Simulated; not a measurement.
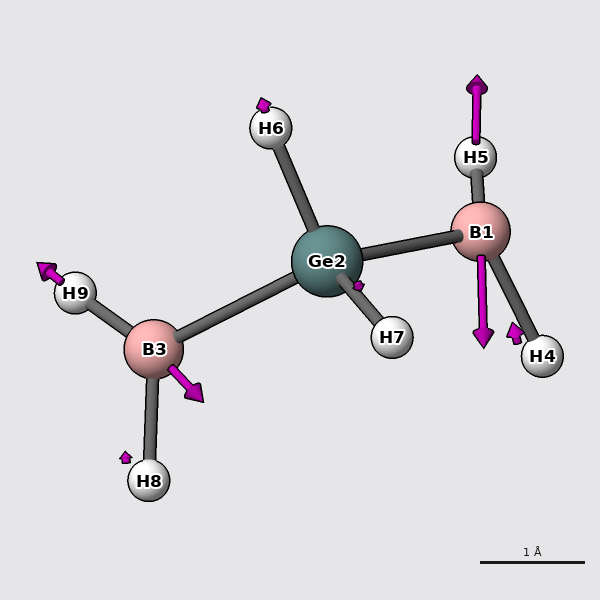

Arrows show the forces on the atoms, 0.08 Å of arrow for 1 eV/Å; forces under a tenth of the largest aren't drawn. Level of theory: r2SCAN-D4/def2-TZVPP.

### On which atom is the force largest, and how large is it?

On B1: 12.49 eV/Å.

### Which bond do the forces act along most?

B1–H5, now 0.954 Å: the forces push its atoms apart, so a first step downhill lengthens it.

List the force components in the frame of the picture (x right, y up, z towards the viewer), in eV/Å.

```csv
atom,Fx,Fy,Fz
B1,0.31,−11.27,5.37
Ge2,0.45,−1.20,−0.51
B3,4.07,−4.33,2.70
H4,−0.69,2.69,0.86
H5,0.17,8.31,−6.79
H6,−0.56,1.75,0.88
H7,−0.47,−0.01,−0.18
H8,−0.15,1.56,−0.22
H9,−3.13,2.49,−2.11
```

The r2SCAN-D4/def2-TZVPP run behind this (9 atoms in its input) needed 3.4 s on 4 threads (processor not recorded). The program was a development build.
